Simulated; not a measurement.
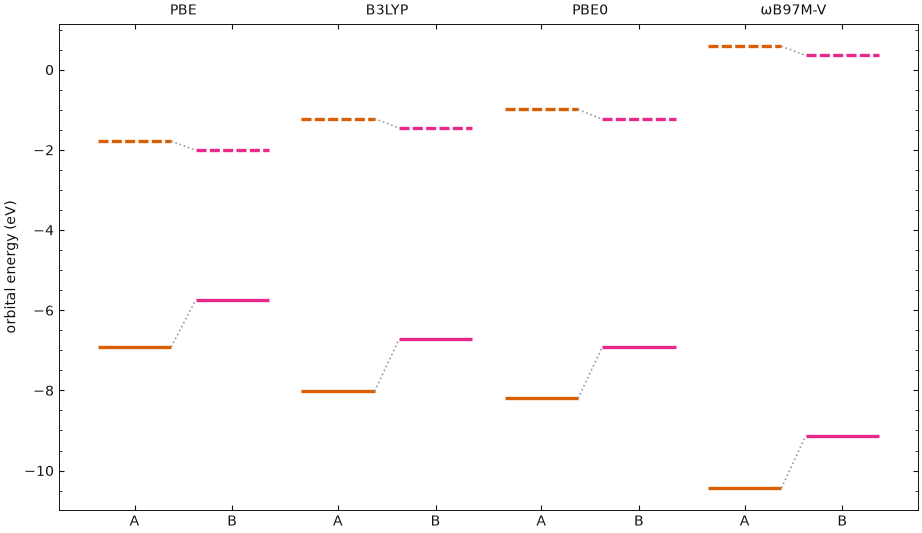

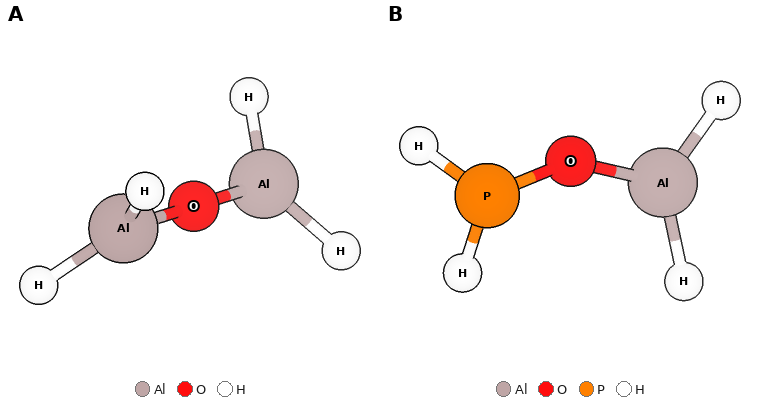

One change: A, Al₂H₄O (SMILES [AlH2][O][AlH2]), becomes B, AlPH₄O (SMILES [AlH2][O]P). AlH₂ on O is replaced by PH₂. HOMO (solid) and LUMO (dashed) computed in def2-TZVPP at PBE0-D4/def2-TZVP geometries, both minima by their frequencies, gas phase. Empty levels above zero depend strongly on the basis.

**What does the change do to HOMO and LUMO?**

PBE: the HOMO rises by 1.17 eV, the LUMO falls by 0.23 eV, and the separation goes from 5.13 to 3.74 eV. B3LYP: the HOMO rises by 1.29 eV, the LUMO falls by 0.23 eV, and the separation goes from 6.80 to 5.28 eV. PBE0: the HOMO rises by 1.29 eV, the LUMO falls by 0.24 eV, and the separation goes from 7.21 to 5.68 eV. ωB97M-V: the HOMO rises by 1.31 eV, the LUMO falls by 0.23 eV, and the separation goes from 11.02 to 9.48 eV.

**Do the functionals agree on the effect?**

They agree on the direction for both levels; the HOMO shift lies between 1.17 and 1.31 eV and the LUMO shift between −0.24 and −0.23 eV, while the separations themselves differ by up to 5.9 eV between functionals.
